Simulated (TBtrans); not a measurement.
# Alkanediamine-2 between adatoms on two Au(111) faces, 3 x 3 cell: one junction, two ways to compute it

The conductance of alkanediamine-2 between adatoms on two Au(111) faces, 3 x 3 cell, counted for one cell of the surface net, at zero bias, for electrons of each energy, on one geometry (PBE, SIESTA), by DZP basis; SZP basis. SZ, SZP and DZP are atomic-orbital bases of growing size. The atoms stand where they were built, without relaxation. Spin–orbit coupling is left out. Both spins are treated alike.

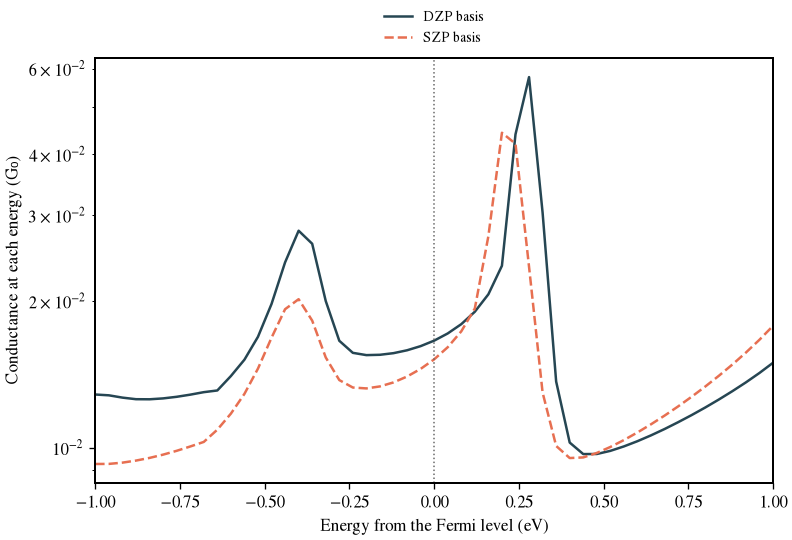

| run | conductance at the Fermi level (G₀ = 2e²/h) |
| --- | --- |
| DZP basis | 0.0166 |
| SZP basis | 0.0152 |

At the Fermi level the conductances lie within 10 % of each other. Elsewhere in the window they part by up to a factor of 2.5. Peaks and dips narrower than the step between energies can be missed or misdrawn.

Wall times in the study that this comes from, which may hold more runs than are used here (TBtrans, transmission, PBE, H4Au37CN, 86 atoms, k-mesh 4×4×2, transverse mesh 4×4), all on 4 MPI ranks of Arm Neoverse V1, shared host:

| basis | wall time |
| --- | --- |
| DZP | 33 min |
| SZP | 11 min |

Each time is that of one step. Some steps read the files of earlier runs, which need not all be listed here.
